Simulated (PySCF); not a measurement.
Geometry relaxation of C₃H₅AlBrF

- system: C₃H₅AlBrF
- method: PBE0-D3(BJ)/def2-SVP geometry optimisation, gas phase (PySCF 2.14.0)

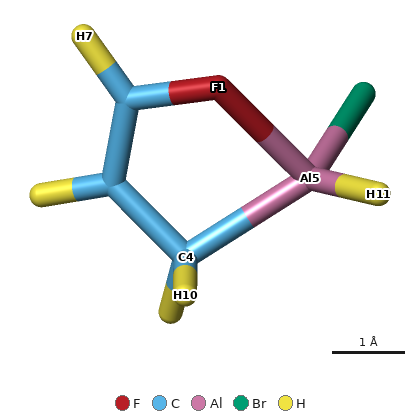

**Figure 1.** The structure as given in the input (stick view, seen at a tilt; atoms are numbered from 1 in the order of the input). Sticks mark near contacts. Bond lengths as drawn: Al–Br 2.27 Å, Al–C 2.06 Å, Al–F 2.03 Å, Al–H 1.51 Å, C–C 1.32 to 1.44 Å, C–F 1.38 Å and C–H 1.08 to 1.12 Å.

## Results in brief

- outcome: converged
- total energy: −3032.614647 hartree
- dipole moment: 4.13 D
- point group: C1
- hardware: 1 CPU thread, shared host
- wall time: 2.7 min
- peak memory: 0.5 GiB

## Input
```
{"job": {"xc": "PBE0", "basis": "def2-SVP", "d3": "d3bj", "grid": 1, "shake": 0.01, "kind": "geom"}, "charge": 0, "multiplicity": 1}
F      0.410730     1.195220    -0.914690
C      1.255590     0.809180     0.101200
C      0.955530    -0.347460     0.659360
C     -0.156580    -1.133940     0.177180
Al    -1.391230     0.290240    -0.648510
Br    -2.561870     1.721170     0.674590
H      2.052220     1.526550     0.281380
H      1.600870    -0.682310     1.486700
H     -0.476480    -1.872430     0.951000
H      0.141060    -1.721740    -0.684180
H     -1.791720     0.189680    -2.099700
```

The first line tells a small driver script what to run in PySCF; the rest is the geometry in Å.

Command:
```bash
OMP_NUM_THREADS=1 python <driver script> task.json out
```

## Output
```
step   0  E = -3032.60568652  max force = 0.037257
step   1  E = -3032.61294848  max force = 0.004870
step   2  E = -3032.61331847  max force = 0.002955
step   3  E = -3032.61364737  max force = 0.004979
step   4  E = -3032.61390848  max force = 0.005551
step   5  E = -3032.61413526  max force = 0.004759
step   6  E = -3032.61427586  max force = 0.001267
step   7  E = -3032.61431598  max force = 0.000511
step   8  E = -3032.61439192  max force = 0.001609
step   9  E = -3032.61446413  max force = 0.002618
step  10  E = -3032.61456899  max force = 0.002995
step  11  E = -3032.61463371  max force = 0.001857
step  12  E = -3032.61466571  max force = 0.000728
step  13  E = -3032.61465152  max force = 0.000805
step  14  E = -3032.61464594  max force = 0.000560
step  15  E = -3032.61464625  max force = 0.000081
step  16  E = -3032.61464672  max force = 0.000054
optimisation converged
```

## Trajectory as extended XYZ (Å, eV, eV/Å), 17 frames, from step=0 to step=16
```
11
Properties=species:S:1:pos:R:3:forces:R:3 step=0 energy=-82521.40398
F     0.4107    1.1952   -0.9147   -0.4005   0.6979  -0.6018
C     1.2556    0.8092    0.1012    0.7876   0.1146   0.4205
C     0.9555   -0.3475    0.6594    1.3767   0.1736   0.8343
C    -0.1566   -1.1339    0.1772   -1.9158  -0.3742   0.4152
Al   -1.3912    0.2902   -0.6485    0.5792  -0.7336   1.1585
Br   -2.5619    1.7212    0.6746    0.0048  -0.0396   0.0647
H     2.0522    1.5266    0.2814   -0.0530   0.0800  -0.0472
H     1.6009   -0.6823    1.4867   -0.1030   0.1178  -0.1051
H    -0.4765   -1.8724    0.9510   -0.1434   0.4840  -0.4419
H     0.1411   -1.7217   -0.6842    0.2472  -0.4390  -0.6223
H    -1.7917    0.1897   -2.0997   -0.3797  -0.0814  -1.0749
11
Properties=species:S:1:pos:R:3:forces:R:3 step=1 energy=-82521.60159
F     0.4195    1.2814   -0.9145    0.0641  -0.0431   0.2432
C     1.2866    0.8706    0.1155   -0.2336   0.1299  -0.2405
C     0.9966   -0.2895    0.6829   -0.2504  -0.1807  -0.0602
C    -0.1592   -1.1094    0.1811    0.1862  -0.0025  -0.0979
Al   -1.3870    0.1793   -0.7029    0.1824  -0.0297  -0.0725
Br   -2.6111    1.4967    0.6924   -0.0382   0.0166  -0.0422
H     2.0588    1.6141    0.2914    0.0276   0.0324   0.0098
H     1.6213   -0.6092    1.5213    0.0742  -0.0290   0.0202
H    -0.5643   -1.7651    0.9679   -0.0167   0.1183  -0.0298
H     0.2100   -1.7762   -0.6268   -0.0257  -0.0124   0.1443
H    -1.8344    0.0795   -2.2237    0.0300   0.0003   0.1258
11
Properties=species:S:1:pos:R:3:forces:R:3 step=2 energy=-82521.61166
F     0.4078    1.2953   -0.8991   -0.0390  -0.0353   0.1519
C     1.2728    0.8800    0.1228   -0.0586   0.0795  -0.0866
C     0.9974   -0.2897    0.6817   -0.0765  -0.0157   0.0018
C    -0.1499   -1.1124    0.1830    0.0796   0.0161  -0.0826
Al   -1.3762    0.1696   -0.7038    0.1045   0.0036  -0.0701
Br   -2.6440    1.5015    0.6392    0.0183  -0.0333  -0.0155
H     2.0414    1.6278    0.3037    0.0067  -0.0063   0.0171
H     1.6338   -0.6111    1.5133    0.0331   0.0035  -0.0250
H    -0.5613   -1.7546    0.9737   -0.0465   0.0469   0.0445
H     0.2225   -1.7898   -0.6103   -0.0215  -0.0527   0.0607
H    -1.8074    0.0556   -2.2195   -0.0002  -0.0063   0.0039
11
Properties=species:S:1:pos:R:3:forces:R:3 step=3 energy=-82521.62061
F     0.3830    1.3275   -0.8735   -0.1983   0.0560  -0.1140
C     1.2447    0.9123    0.1364    0.1283  -0.0950   0.1899
C     0.9891   -0.2705    0.6822    0.2560   0.1746   0.1428
C    -0.1356   -1.1130    0.1907   -0.0732  -0.0013  -0.1144
Al   -1.3426    0.1375   -0.7457   -0.0434   0.0259   0.0002
Br   -2.6804    1.4279    0.5656    0.0210   0.0219   0.0253
H     2.0051    1.6671    0.3318   -0.0300  -0.0475   0.0100
H     1.6426   -0.5828    1.5068   -0.0124   0.0114  -0.0607
H    -0.5775   -1.7078    0.9991   -0.0647  -0.0124   0.1110
H     0.2503   -1.8325   -0.5511    0.0363  -0.1242  -0.0340
H    -1.7417    0.0063   -2.2576   -0.0196  -0.0096  -0.1560
11
Properties=species:S:1:pos:R:3:forces:R:3 step=4 energy=-82521.62771
F     0.3599    1.3464   -0.8583   -0.1943  -0.0034  -0.1138
C     1.2213    0.9281    0.1487    0.2845  -0.0577   0.2854
C     0.9920   -0.2617    0.6910    0.1309   0.2196  -0.0025
C    -0.1259   -1.1142    0.1980   -0.1164  -0.0427  -0.0971
Al   -1.3239    0.1188   -0.7830   -0.0558  -0.0220   0.0200
Br   -2.6963    1.3939    0.5097    0.0102   0.0267   0.0315
H     1.9724    1.6889    0.3537   -0.0156  -0.0147  -0.0082
H     1.6591   -0.5662    1.5075   -0.0237   0.0029  -0.0553
H    -0.5951   -1.6694    1.0216   -0.0458  -0.0072   0.0699
H     0.2710   -1.8709   -0.5009    0.0277  -0.0922  -0.0112
H    -1.6975   -0.0216   -2.3034   -0.0018  -0.0093  -0.1187
11
Properties=species:S:1:pos:R:3:forces:R:3 step=5 energy=-82521.63388
F     0.3226    1.3646   -0.8260   -0.0276   0.1896  -0.1560
C     1.2007    0.9639    0.1787   -0.0253  -0.2447   0.0827
C     0.9898   -0.2402    0.6917    0.1657   0.0054   0.1269
C    -0.1191   -1.1208    0.2087   -0.0661   0.0425  -0.0719
Al   -1.2947    0.0810   -0.8440   -0.0755  -0.0312  -0.0212
Br   -2.7174    1.3459    0.4137   -0.0103  -0.0079   0.0184
H     1.9369    1.7337    0.3985   -0.0250   0.0325  -0.0514
H     1.6765   -0.5415    1.4907   -0.0035  -0.0534   0.0279
H    -0.6343   -1.5961    1.0603    0.0426   0.0253  -0.0063
H     0.2934   -1.9456   -0.4032   -0.0057   0.0353   0.0374
H    -1.6175   -0.0727   -2.3845    0.0307   0.0065   0.0134
11
Properties=species:S:1:pos:R:3:forces:R:3 step=6 energy=-82521.63771
F     0.3296    1.3649   -0.8325    0.0053   0.0184  -0.0201
C     1.2080    0.9503    0.1721    0.0545  -0.0418   0.0652
C     0.9953   -0.2482    0.6964   -0.0263   0.0257  -0.0366
C    -0.1256   -1.1134    0.2081   -0.0017   0.0000  -0.0247
Al   -1.3019    0.0917   -0.8405   -0.0376  -0.0113   0.0128
Br   -2.7134    1.3514    0.4360   -0.0022  -0.0047  -0.0108
H     1.9474    1.7200    0.3811   -0.0041   0.0155  -0.0258
H     1.6770   -0.5581    1.4969   -0.0044  -0.0180  -0.0044
H    -0.6364   -1.5946    1.0579    0.0071   0.0110   0.0041
H     0.2841   -1.9340   -0.4099   -0.0119  -0.0007   0.0194
H    -1.6272   -0.0579   -2.3811    0.0212   0.0059   0.0210
11
Properties=species:S:1:pos:R:3:forces:R:3 step=7 energy=-82521.63880
F     0.3354    1.3656   -0.8309    0.0113  -0.0050   0.0074
C     1.2154    0.9444    0.1716    0.0187   0.0012   0.0114
C     0.9960   -0.2528    0.6951   -0.0255   0.0000  -0.0263
C    -0.1317   -1.1108    0.2091    0.0072   0.0041  -0.0061
Al   -1.3043    0.0981   -0.8377   -0.0203  -0.0009   0.0105
Br   -2.7162    1.3600    0.4350   -0.0014  -0.0025  -0.0055
H     1.9588    1.7119    0.3747    0.0053   0.0017  -0.0079
H     1.6767   -0.5707    1.4931    0.0025  -0.0065  -0.0040
H    -0.6412   -1.5891    1.0611   -0.0004   0.0096   0.0043
H     0.2730   -1.9340   -0.4083   -0.0117  -0.0068   0.0093
H    -1.6249   -0.0503   -2.3783    0.0143   0.0052   0.0069
11
Properties=species:S:1:pos:R:3:forces:R:3 step=8 energy=-82521.64087
F     0.3499    1.3696   -0.8223    0.0249  -0.0403   0.0518
C     1.2351    0.9278    0.1704   -0.0516   0.0663  -0.0828
C     0.9975   -0.2669    0.6898   -0.0099  -0.0422   0.0005
C    -0.1509   -1.1032    0.2142    0.0256   0.0091   0.0240
Al   -1.3063    0.1165   -0.8361    0.0096   0.0139   0.0070
Br   -2.7227    1.3816    0.4266   -0.0027   0.0048   0.0018
H     1.9922    1.6849    0.3612    0.0185  -0.0245   0.0214
H     1.6797   -0.6063    1.4777    0.0115   0.0126  -0.0039
H    -0.6639   -1.5620    1.0749   -0.0142   0.0063   0.0042
H     0.2356   -1.9422   -0.3927   -0.0118  -0.0122  -0.0097
H    -1.6093   -0.0277   -2.3791    0.0001   0.0062  -0.0142
11
Properties=species:S:1:pos:R:3:forces:R:3 step=9 energy=-82521.64283
F     0.3701    1.3737   -0.8097    0.0288  -0.0593   0.0763
C     1.2600    0.9031    0.1670   -0.0937   0.1016  -0.1346
C     0.9998   -0.2886    0.6815    0.0039  -0.0627   0.0184
C    -0.1766   -1.0939    0.2211    0.0316   0.0077   0.0428
Al   -1.3079    0.1441   -0.8326    0.0337   0.0189  -0.0006
Br   -2.7268    1.4164    0.4183   -0.0006   0.0094   0.0085
H     2.0379    1.6417    0.3464    0.0251  -0.0383   0.0369
H     1.6856   -0.6529    1.4549    0.0164   0.0209  -0.0030
H    -0.6952   -1.5268    1.0920   -0.0214   0.0057   0.0021
H     0.1812   -1.9525   -0.3752   -0.0117  -0.0118  -0.0212
H    -1.5913    0.0078   -2.3792   -0.0119   0.0079  -0.0256
11
Properties=species:S:1:pos:R:3:forces:R:3 step=10 energy=-82521.64569
F     0.4161    1.3790   -0.7820    0.0146  -0.0631   0.0788
C     1.3108    0.8446    0.1563   -0.1208   0.1208  -0.1540
C     1.0030   -0.3395    0.6611    0.0247  -0.0689   0.0333
C    -0.2312   -1.0732    0.2352    0.0295  -0.0034   0.0550
Al   -1.3088    0.2077   -0.8225    0.0651   0.0146  -0.0122
Br   -2.7229    1.4990    0.4118    0.0051   0.0163   0.0163
H     2.1343    1.5370    0.3166    0.0262  -0.0472   0.0452
H     1.6951   -0.7544    1.4031    0.0188   0.0224  -0.0028
H    -0.7598   -1.4520    1.1254   -0.0270   0.0060   0.0001
H     0.0590   -1.9681   -0.3441   -0.0079  -0.0085  -0.0287
H    -1.5587    0.0922   -2.3763   -0.0282   0.0111  -0.0310
11
Properties=species:S:1:pos:R:3:forces:R:3 step=11 energy=-82521.64745
F     0.4511    1.3802   -0.7607   -0.0082  -0.0354   0.0489
C     1.3454    0.7963    0.1444   -0.0823   0.0795  -0.0955
C     1.0043   -0.3821    0.6422    0.0268  -0.0393   0.0260
C    -0.2711   -1.0581    0.2451    0.0102  -0.0148   0.0357
Al   -1.3067    0.2588   -0.8121    0.0675   0.0013  -0.0170
Br   -2.7052    1.5689    0.4193    0.0100   0.0149   0.0161
H     2.2032    1.4482    0.2945    0.0155  -0.0328   0.0288
H     1.7011   -0.8327    1.3585    0.0140   0.0123  -0.0031
H    -0.8057   -1.3956    1.1487   -0.0198   0.0062  -0.0017
H    -0.0379   -1.9754   -0.3248   -0.0019  -0.0028  -0.0198
H    -1.5415    0.1638   -2.3705   -0.0319   0.0108  -0.0184
11
Properties=species:S:1:pos:R:3:forces:R:3 step=12 energy=-82521.64832
F     0.4639    1.3802   -0.7504   -0.0253   0.0043   0.0040
C     1.3575    0.7725    0.1343   -0.0004  -0.0041   0.0059
C     1.0059   -0.4052    0.6282    0.0102   0.0090   0.0069
C    -0.2882   -1.0542    0.2478   -0.0116  -0.0164  -0.0051
Al   -1.3043    0.2843   -0.8040    0.0375  -0.0084  -0.0132
Br   -2.6794    1.6061    0.4421    0.0093   0.0061   0.0052
H     2.2324    1.4013    0.2843   -0.0003  -0.0005  -0.0012
H     1.7087   -0.8690    1.3300    0.0030  -0.0031  -0.0042
H    -0.8259   -1.3716    1.1571   -0.0046   0.0038  -0.0027
H    -0.0855   -1.9795   -0.3214    0.0050   0.0033  -0.0001
H    -1.5481    0.2074   -2.3635   -0.0227   0.0060   0.0044
11
Properties=species:S:1:pos:R:3:forces:R:3 step=13 energy=-82521.64793
F     0.4515    1.3807   -0.7539   -0.0208   0.0157  -0.0137
C     1.3472    0.7837    0.1346    0.0332  -0.0326   0.0414
C     1.0077   -0.3978    0.6284   -0.0044   0.0212  -0.0039
C    -0.2777   -1.0614    0.2425   -0.0111  -0.0078  -0.0184
Al   -1.3047    0.2735   -0.8040    0.0121  -0.0059  -0.0067
Br   -2.6693    1.5930    0.4568    0.0031   0.0010  -0.0021
H     2.2153    1.4204    0.2905   -0.0059   0.0120  -0.0116
H     1.7138   -0.8513    1.3338   -0.0021  -0.0088  -0.0034
H    -0.8158   -1.3876    1.1485    0.0021   0.0003  -0.0025
H    -0.0634   -1.9812   -0.3315    0.0048   0.0032   0.0087
H    -1.5676    0.2001   -2.3611   -0.0112   0.0016   0.0121
11
Properties=species:S:1:pos:R:3:forces:R:3 step=14 energy=-82521.64778
F     0.4438    1.3818   -0.7549   -0.0105   0.0103  -0.0104
C     1.3415    0.7915    0.1372    0.0242  -0.0226   0.0288
C     1.0086   -0.3922    0.6299   -0.0073   0.0129  -0.0053
C    -0.2707   -1.0651    0.2390   -0.0031  -0.0011  -0.0112
Al   -1.3049    0.2658   -0.8053    0.0052  -0.0014  -0.0034
Br   -2.6676    1.5829    0.4601   -0.0008   0.0002  -0.0014
H     2.2039    1.4355    0.2947   -0.0043   0.0084  -0.0075
H     1.7154   -0.8414    1.3373   -0.0019  -0.0060  -0.0020
H    -0.8087   -1.3968    1.1430    0.0018  -0.0017  -0.0020
H    -0.0472   -1.9820   -0.3359    0.0023   0.0011   0.0061
H    -1.5770    0.1922   -2.3606   -0.0056  -0.0002   0.0083
11
Properties=species:S:1:pos:R:3:forces:R:3 step=15 energy=-82521.64779
F     0.4410    1.3829   -0.7538   -0.0022   0.0018  -0.0020
C     1.3402    0.7942    0.1393    0.0036  -0.0036   0.0042
C     1.0091   -0.3907    0.6299   -0.0032  -0.0004  -0.0002
C    -0.2679   -1.0665    0.2362    0.0019   0.0028  -0.0020
Al   -1.3053    0.2639   -0.8049    0.0035   0.0026  -0.0005
Br   -2.6670    1.5797    0.4627   -0.0017  -0.0001   0.0006
H     2.1999    1.4419    0.2965   -0.0005   0.0012  -0.0001
H     1.7157   -0.8404    1.3371    0.0003  -0.0011  -0.0006
H    -0.8051   -1.4016    1.1395    0.0001  -0.0017  -0.0012
H    -0.0403   -1.9819   -0.3392    0.0001  -0.0008   0.0008
H    -1.5834    0.1905   -2.3587   -0.0019  -0.0007   0.0010
11
Properties=species:S:1:pos:R:3:forces:R:3 step=16 energy=-82521.64780
F     0.4410    1.3835   -0.7529   -0.0004  -0.0010   0.0010
C     1.3403    0.7943    0.1400   -0.0009   0.0015  -0.0016
C     1.0093   -0.3910    0.6295   -0.0005  -0.0017   0.0010
C    -0.2674   -1.0668    0.2348    0.0012   0.0016  -0.0006
Al   -1.3055    0.2646   -0.8041    0.0017   0.0028   0.0003
Br   -2.6664    1.5798    0.4651   -0.0008  -0.0003   0.0004
H     2.1996    1.4424    0.2976   -0.0001  -0.0009   0.0014
H     1.7158   -0.8416    1.3363    0.0007   0.0000   0.0001
H    -0.8043   -1.4038    1.1375   -0.0003  -0.0009  -0.0005
H    -0.0392   -1.9812   -0.3419   -0.0003  -0.0008  -0.0007
H    -1.5863    0.1920   -2.3573   -0.0002  -0.0003  -0.0010
```

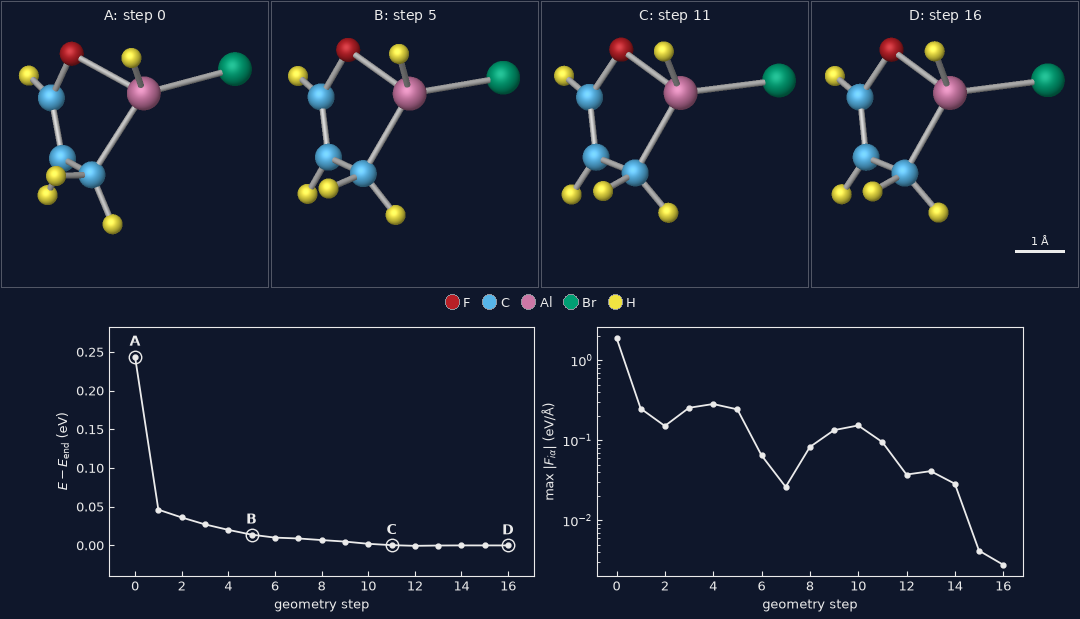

**Figure 2.** Frames of the relaxation (ball-and-stick view, seen at a tilt) above the curves, on which the letters mark them (steps are counted from 0).

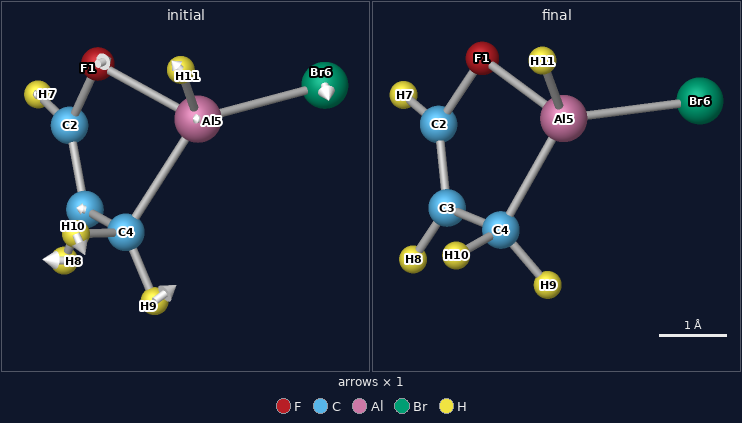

**Figure 3.** Before (left) and after (right) the relaxation, at one scale (ball-and-stick view, seen at a tilt). The white arrows give the displacements, at true length. Over 16 geometry steps the energy falls by 0.244 eV. The largest force component goes from 1.9 to 0.0028 eV/Å. The atom that moves furthest after the best rigid fit is H9 (0.45 Å). Largest moves by element: H 0.45 Å, F 0.34 Å, Br 0.33 Å, C 0.14 Å, Al 0.10 Å. Among the contacts that change: C4–Al5 2.058 → 1.982 Å, Al5–H11 1.509 → 1.580 Å, C3–C4 1.445 → 1.497 Å, F1–Al5 2.034 → 2.075 Å. Among the angles that change: Al5–C4–H9 124.3° → 112.3°, Al5–C4–H10 102.8° → 113.0°, C4–Al5–Br6 120.7° → 114.1°. (Atoms are counted from 1 in the order of the input.)

Hardware: one thread of Arm Neoverse V1. The machine was shared with other jobs.
